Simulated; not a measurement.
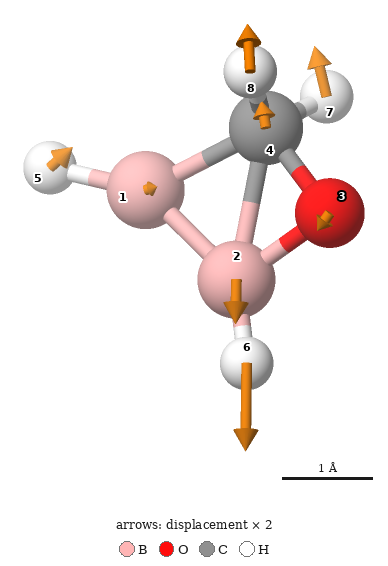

This is a relaxation of CH$_{4}$B$_{2}$O. The starting structure is drawn; orange arrows show the displacements, 2 times their true length. The two geometries are superimposed by the best rigid fit.

The picture is a ball-and-stick view, seen at a tilt.



All numbers below come from an electronic-structure code, RKS PBE-D4/def2-SVP.

Input file:
```yaml
crystal:
  periodic: [false, false, false]
  atoms:
    - {symbol: B, position_ang: [-0.495508, 0.852898, -0.439573]}
    - {symbol: B, position_ang: [0.575692, 0.529349, 0.687854]}
    - {symbol: O, position_ang: [0.723060, -0.813460, 0.692383]}
    - {symbol: C, position_ang: [-0.163205, -0.727279, -0.262345]}
    - {symbol: H, position_ang: [-1.191621, 1.651278, -1.103276]}
    - {symbol: H, position_ang: [1.140062, 0.961309, 1.351568]}
    - {symbol: H, position_ang: [-0.996680, -1.302251, 0.182208]}
    - {symbol: H, position_ang: [0.408200, -1.151844, -1.108819]}
basis:
  gaussian: {orbitals: def2-SVP}
hamiltonian: {xc: pbe, dispersion: d4}
relax: {f_tol: 0.03, max_steps: 250}
```

Command:
```bash
dft run in.yaml --threads 2 --pin off --events-out ev --progress --plain --max-ram 4352MiB
```

Q: Which element moves most?

A: Hydrogen: up to 0.50 Å, against 0.26 Å for boron.

Q: What did the optimiser do to the structure, and how much energy did it gain?

A: H6 moves most after the best rigid fit: 0.50 Å. Largest moves by element: H 0.50 Å, B 0.26 Å, C 0.16 Å, O 0.12 Å. Some distances before and after: B2–C4 1.740 → 2.143 Å, B2–H6 0.972 → 1.217 Å, O3–C4 1.306 → 1.490 Å, B1–B2 1.588 → 1.737 Å. Among the angles between lasting bonds that change: B1–B2–O3 106.2° → 90.6°, B2–O3–C4 81.8° → 96.7°, B2–B1–C4 65.6° → 80.0°. The energy falls by 80.9 kcal/mol in 6 geometry steps. The largest force component goes from 7 to 0.0042 eV/Å. Cost: 7 s on 2 threads of Intel Xeon 6975P-C, with other jobs on the host.
